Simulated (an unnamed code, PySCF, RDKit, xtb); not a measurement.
# Which structure has the formula CH2F+?, part 2 of 2

Only the formula CH2F+ is given (charge +1). Aim: find the structure of lowest free energy at 298.15 K, then its properties.

xtb, the unnamed code and PySCF; isolated molecules.

## (13) Frequencies after a tight-binding relaxation (GFN2-xTB)

Contents of start.xyz:

```xyz
4
c593
C      0.256032     0.297515     1.086445
F      0.982524    -0.681941     1.244279
H     -0.256750     0.394828     0.108970
H      0.170905     1.006157     1.934077
```

Run with:

```console
$ xtb start.xyz --gfn 2 --ohess tight --chrg 1
```

The log of the run (excerpt; [...] marks lines left out):

```text
* xtb version 6.7.1
[...]
          :  # basis functions                  10          :
[...]
          :  # electrons                        12          :
[...]
          :  Hamiltonian                  GFN2-xTB          :
[...]
          :  net charge                          1          :
          :  unpaired electrons                  0          :
[...]
   *** convergence criteria satisfied after 9 iterations ***
[...]
   *** GEOMETRY OPTIMIZATION CONVERGED AFTER 7 ITERATIONS ***
[...]
   *** convergence criteria satisfied after 3 iterations ***
[...]
         ::                     SUMMARY                     ::
         :::::::::::::::::::::::::::::::::::::::::::::::::::::
         :: total energy              -7.265403255080 Eh    ::
         :: gradient norm              0.000253396364 Eh/a0 ::
         :: HOMO-LUMO gap              2.631801203621 eV    ::
         ::.................................................::
         :: SCC energy                -7.322191572109 Eh    ::
         :: -> isotropic ES            0.170772927307 Eh    ::
         :: -> anisotropic ES         -0.011797447360 Eh    ::
         :: -> anisotropic XC          0.005508230912 Eh    ::
         :: -> dispersion             -0.000355993574 Eh    ::
         :: repulsion energy           0.056788317029 Eh    ::
         :: add. restraining           0.000000000000 Eh    ::
         :: total charge               1.000000000000 e     ::
         :::::::::::::::::::::::::::::::::::::::::::::::::::::
[...]
         6        2.0000           -0.8130105             -22.1231 (HOMO)
         7                         -0.7162936             -19.4913 (LUMO)
[...]
     #   Z          covCN         q      C6AA      α(0)
     1   6          2.629     0.237    23.052     7.853
     2   9          0.785     0.205     7.787     3.296
     3   1          0.922     0.279     0.775     1.377
     4   1          0.922     0.279     0.775     1.377
[...]
molecular dipole:
                 x           y           z       tot (Debye)
 q only:        0.450       0.608       2.046
   full:        0.462       0.591       2.049       5.545
Molecule has the following symmetry elements: (C2) 2*(sigma)
[...]
          | TOTAL ENERGY               -7.265403255080 Eh   |
          | TOTAL ENTHALPY             -7.237689574572 Eh   |
          | TOTAL FREE ENERGY          -7.262821984966 Eh   |
          | GRADIENT NORM               0.000253394890 Eh/α |
[...]
```

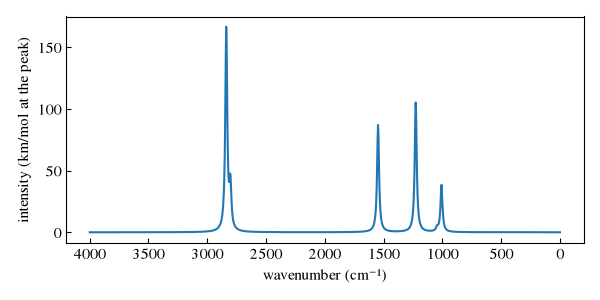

Harmonic infrared spectrum, unscaled, lines broadened by 10 cm⁻¹.

## (14) Electronic excitations (TD-CAM-B3LYP/def2-SVPD)

An in-house driver calls PySCF's response routines at TD-CAM-B3LYP/def2-SVPD; it has no typed input.

The log of the run:

```text
coarse grid: 3416 points
cycle   1  E = -138.4924022432  dE =  5.905e-01  |g| = 5.511e-01  |ddm| = 2.071e+00
cycle   2  E = -138.4991691575  dE = -6.767e-03  |g| = 6.430e-01  |ddm| = 9.662e-01
cycle   3  E = -138.5692293997  dE = -7.006e-02  |g| = 1.432e-01  |ddm| = 5.835e-01
cycle   4  E = -138.5723560876  dE = -3.127e-03  |g| = 1.027e-02  |ddm| = 1.129e-01
cycle   5  E = -138.5723810152  dE = -2.493e-05  |g| = 9.410e-04  |ddm| = 2.132e-02
cycle   6  E = -138.5723813104  dE = -2.952e-07  |g| = 1.709e-04  |ddm| = 2.319e-03
final grid: 33560 points
cycle   7  E = -138.5904651763  dE = -7.644e-06  |g| = 1.244e-03  |ddm| = 1.453e-02
cycle   8  E = -138.5904651716  dE =  4.646e-09  |g| = 1.385e-03  |ddm| = 2.495e-03
cycle   9  E = -138.5904654875  dE = -3.159e-07  |g| = 2.542e-04  |ddm| = 9.371e-04
cycle  10  E = -138.5904654978  dE = -1.027e-08  |g| = 5.340e-05  |ddm| = 1.817e-04
cycle  11  E = -138.5904654986  dE = -7.859e-10  |g| = 7.367e-06  |ddm| = 8.468e-05
converged SCF energy = -138.5904654986

Static polarisability (au): isotropic 10.493, principal 7.975 10.752 12.752

Singlet excitations
state   eV       nm        f      main configurations
  1   5.2876    234.5   0.00000   H->L 1.00
  2  10.3386    119.9   0.00000   H-3->L 1.00
  3  10.4233    118.9   0.01674   H-2->L 0.98
  4  11.2046    110.7   0.11460   H-1->L 0.95
  5  12.8720     96.3   0.04089   H->L+1 0.69, H->L+2 0.29
  6  13.5914     91.2   0.13195   H->L+2 0.68, H->L+1 0.30
  7  15.1585     81.8   0.12148   H->L+3 0.97
  8  15.3695     80.7   0.09710   H-4->L 0.93

Triplet excitations (Tamm-Dancoff, eV): 4.5270 7.9824 9.0306
```

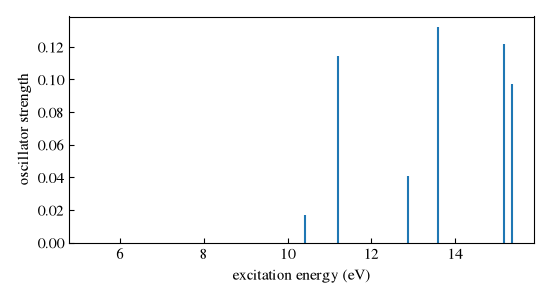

Vertical excitations as sticks.

The roots found:

```
excited state  energy (eV)  strength
            1        5.288    0.0000
            2       10.339    0.0000
            3       10.423    0.0167
            4       11.205    0.1146
            5       12.872    0.0409
            6       13.591    0.1320
            7       15.159    0.1215
            8       15.370    0.0971
```

## (15) NMR shieldings (GIAO PBE0/pcSseg-1)

An in-house driver calls PySCF's response routines at GIAO PBE0/pcSseg-1; it has no typed input.

The log of the run:

```text
coarse grid: 3416 points
cycle   1  E = -138.5059349483  dE =  5.795e-01  |g| = 4.894e-01  |ddm| = 1.511e+00
cycle   2  E = -138.4588255880  dE =  4.711e-02  |g| = 7.751e-01  |ddm| = 6.208e-01
cycle   3  E = -138.5604736998  dE = -1.016e-01  |g| = 1.480e-01  |ddm| = 3.475e-01
cycle   4  E = -138.5637235137  dE = -3.250e-03  |g| = 8.513e-03  |ddm| = 6.817e-02
cycle   5  E = -138.5637344369  dE = -1.092e-05  |g| = 1.193e-03  |ddm| = 7.095e-03
cycle   6  E = -138.5637346931  dE = -2.562e-07  |g| = 1.765e-04  |ddm| = 9.030e-04
final grid: 33560 points
cycle   7  E = -138.5804209265  dE = -8.034e-06  |g| = 2.451e-03  |ddm| = 6.750e-03
cycle   8  E = -138.5804204223  dE =  5.042e-07  |g| = 3.172e-03  |ddm| = 2.765e-03
cycle   9  E = -138.5804222016  dE = -1.779e-06  |g| = 7.474e-04  |ddm| = 1.530e-03
cycle  10  E = -138.5804222817  dE = -8.012e-08  |g| = 3.053e-05  |ddm| = 3.315e-04
cycle  11  E = -138.5804222820  dE = -2.431e-10  |g| = 9.644e-06  |ddm| = 2.459e-05
converged SCF energy = -138.5804222820

GIAO shielding tensors (ppm)
atom      isotropic    diamagn.    paramagn.     s11        s22        s33       span
  0 C     -107.980     250.625    -358.605   -314.591    -96.749     87.399    401.990
  1 F     -196.083     464.561    -660.644   -653.483   -442.811    508.045   1161.528
  2 H       20.622      25.641      -5.020     17.262     20.558     24.044      6.782
  3 H       20.621      23.299      -2.678     17.262     20.558     24.044      6.782
```

Isotropic shieldings, averaged over atoms that the bond graph makes equivalent (absolute, not shifts):

```
 atoms  shielding (ppm)
    C1           -108.0
    F2           -196.1
H3, H4            20.62
```

## (16) One electron fewer at the same geometry (PBE0/def2-TZVPD)

Contents of input.yaml:

```yaml
crystal:
  periodic: [false, false, false]
  atoms:
    - {symbol: C, position_ang: [0.256032, 0.297515, 1.086445]}
    - {symbol: F, position_ang: [0.982524, -0.681941, 1.244279]}
    - {symbol: H, position_ang: [-0.256750, 0.394828, 0.108970]}
    - {symbol: H, position_ang: [0.170905, 1.006157, 1.934077]}
basis:
  gaussian: {orbitals: def2-TZVPD}
hamiltonian: {xc: {name: PBE0}}
magnetization: {spin_polarized: true, initial_magnetization: 1}
total_charge: 2
```

Run with:

```console
$ dft run input.yaml --threads 1 --pin off --max-ram 2610MiB --events-out events.jsonl --progress --plain --runs-dir runs
```

The log of the run:

```text
Warning: RAYON_NUM_THREADS=1 ignored (pool sized by the plan → 1); use --threads N
[... 2 set-up lines as earlier in the session ...]
  parameter a = 0.25
  parameter kappa = 0.804
  parameter beta = 0.06672455060314922
  exchange = (1 - a)*pbe_x(kappa = kappa, mu = beta*pi^2/3) + a*exact_x
  correlation = pbe_c(beta = beta)
473 factors; their error is unknown
mean field evaluation 1: about -3729.6489 eV, gradient 8.4e1 eV
mean field evaluation 2: about -3629.0251 eV, gradient 1.7e2 eV
mean field evaluation 4: about -3749.2997 eV, gradient 8.2e0 eV
mean field evaluation 8: about -3749.5751 eV, gradient 2.3e-2 eV
mean field evaluation 16: about -3749.5717 eV, gradient 5.4e-5 eV
mean field -3749.57172878 eV, -137.7942194817 hartree, gradient 5.4e-5 eV, S^2 0.754930; 0 other end points of the search recorded, 0 dependent functions left out
reference -3749.57174691 eV, -137.7942201478 hartree; 8, 7 occupied and 87, 88 virtual orbitals, 473 factors
Total energy: -3749.57174691 eV, -137.7942201478 hartree
```

Run time: 1.5 s. Hardware: 1 thread of Arm Neoverse V1, shared host.

Difference from the parent: 23.39 eV.

## (17) One electron more at the same geometry (PBE0/def2-TZVPD)

Edit input.yaml of step 16 so:

```diff
@@ -8,5 +8,10 @@
 basis:
-  gaussian: {orbitals: def2-TZVPD}
-hamiltonian: {xc: {name: PBE0}}
-magnetization: {spin_polarized: true, initial_magnetization: 1}
-total_charge: 2
+  gaussian:
+    orbitals: def2-TZVPD
+magnetization:
+  spin_polarized: true
+  initial_magnetization: 1
+hamiltonian:
+  xc: {name: PBE0}
+scf:
+  lower_state_search: "off"
```

Run with:

```console
$ dft run input.yaml --threads 1 --pin off --max-ram 2610MiB --events-out events.jsonl --progress --plain --runs-dir runs
```

The log of the run (excerpt; [...] marks lines left out):

```text
Warning: RAYON_NUM_THREADS=1 ignored (pool sized by the plan → 1); use --threads N
[... 2 set-up lines as earlier in the session ...]
[...]
473 factors; their error is unknown
[...]
mean field -3781.77156934 eV, -138.9775417963 hartree, gradient 4.9e-6 eV, S^2 0.754883; 0 other end points of the search recorded, 0 dependent functions left out
reference -3781.77159732 eV, -138.9775428248 hartree; 9, 8 occupied and 86, 87 virtual orbitals, 473 factors
Total energy: -3781.77159732 eV, -138.9775428248 hartree
Checks for a lower state left out: stability, starts, cluster_reference, orbital_swaps, neighbouring_geometries, increment
```

Wall time 0.99 s (1 thread of Arm Neoverse V1, shared host).

Parent less the species with the added electron: 8.81 eV.

## (18) The triplet at the same geometry (PBE0/def2-TZVPD)

Edit input.yaml of step 17 so:

```diff
@@ -10,8 +10,7 @@
     orbitals: def2-TZVPD
+total_charge: 1
 magnetization:
   spin_polarized: true
-  initial_magnetization: 1
+  initial_magnetization: 2
 hamiltonian:
-  xc: {name: PBE0}
-scf:
-  lower_state_search: "off"
+  xc: pbe0
```

Run with:

```console
$ dft run input.yaml --threads 1 --pin off --max-ram 2610MiB --events-out events.jsonl --progress --plain --runs-dir runs
```

The log of the run (excerpt; [...] marks lines left out):

```text
Warning: RAYON_NUM_THREADS=1 ignored (pool sized by the plan → 1); use --threads N
[... 7 set-up lines as earlier in the session ...]
473 factors; their error is unknown
mean field evaluation 1: about -3762.0673 eV, gradient 4.7e1 eV
mean field evaluation 2: about -3749.0107 eV, gradient 7.8e1 eV
mean field evaluation 4: about -3768.3946 eV, gradient 3.2e0 eV
mean field evaluation 8: about -3768.4429 eV, gradient 2.1e-1 eV
mean field -3768.44304996 eV, -138.4877277436 hartree, gradient 2.6e-5 eV, S^2 2.004959; 0 other end points of the search recorded, 0 dependent functions left out
reference -3768.44307460 eV, -138.4877286490 hartree; 9, 7 occupied and 86, 88 virtual orbitals, 473 factors
Total energy: -3768.44307460 eV, -138.4877286490 hartree
```

Wall time 1.5 s (1 thread of Arm Neoverse V1, shared host).

It lies 4.52 eV above the singlet.

## (19) Stability of the closed-shell solution (PBE0/def2-SVP)

Contents of calc.py:

```python
# [CH2+]F
from pyscf import gto, dft

system = gto.M(
    atom='C 0.256032 0.297515 1.086445; F 0.982524 -0.681941 1.244279; H -0.256750 0.394828 0.108970; H 0.170905 1.006157 1.934077',
    basis='def2-svp',
    charge=1,
    max_memory=1860,
    verbose=3,
)

myscf = dft.RKS(system)
myscf.xc = 'pbe0'
myscf = myscf.density_fit(auxbasis='def2-universal-jkfit')
myscf.grids.level = 3
myscf.max_cycle = 100
myscf.kernel()
if not myscf.converged:
    myscf = myscf.newton().run(myscf.mo_coeff, myscf.mo_occ)

etot = myscf.e_tot
print(f'total energy: {etot:.8f} hartree')
mo_i, mo_e, stable_i, stable_e = myscf.stability(internal=True, external=True, return_status=True)
print('stable: internal', stable_i, 'external', stable_e)
```

Run with:

```console
$ OMP_NUM_THREADS=1 python calc.py
```

The log of the run:

```text
converged SCF energy = -138.487262698206
total energy: -138.48726270 hartree
<class 'pyscf.df.df_jk.DFRKS'> wavefunction is stable in the internal stability analysis
<class 'pyscf.df.df_jk.DFRKS'> wavefunction is stable in the real -> complex stability analysis
<class 'pyscf.df.df_jk.DFRKS'> wavefunction is stable in the RHF/RKS -> UHF/UKS stability analysis
stable: internal True external True
```

## (20) Results

What follows sums up all 2 parts.

| quantity | value |
| --- | --- |
| lowest structure found | [CH2+]F, singlet, C2v |
| next finalist | [CH2+]F, triplet, 93.7 kcal/mol higher in G |
| share at equilibrium, among the finalists | 100.0 % |
| funnel | 17 starts, 3 minima at GFN2-xTB, 5 screening runs, 3 relaxed, 3 ranked |
| harmonic wavenumbers, lowest and highest (r2SCAN-D4/def2-SVP) | 1241 and 3224 cm⁻¹ |
| rotational constants, same geometry | 8.604, 1.193, 1.048 cm⁻¹ |
| HOMO energy (PBE0/def2-TZVPD) | -19.84 eV |
| LUMO energy (PBE0/def2-TZVPD) | -11.85 eV |
| HOMO–LUMO gap (PBE0/def2-TZVPD) | 7.99 eV |
| lowest excitation (TD-CAM-B3LYP/def2-SVPD) | 5.29 eV (f = 0.000) |
| strongest of the states computed, same level | 13.59 eV (f = 0.132) |
| lowest triplet excitation, same level, Tamm-Dancoff | 4.53 eV |
| vertical ionisation energy | 23.39 eV |
| vertical recombination energy (electron added) | 8.81 eV |
| vertical triplet less singlet | +4.52 eV |

In words: The lowest structure found is `[CH2+]F`. The margin of 93.7 kcal/mol over the next finalist is beyond the usual error of the last level; it says nothing of structures that weren't ranked. r2SCAN-D4/def2-SVP, r2SCAN-D4/def2-SVP, relaxed, HF/def2-TZVPP and MP2/def2-TZVPP already put its bonding pattern lowest among the structures in one piece. Lowest found is not proven lowest: the search is finite, and each finalist counts with one conformer.
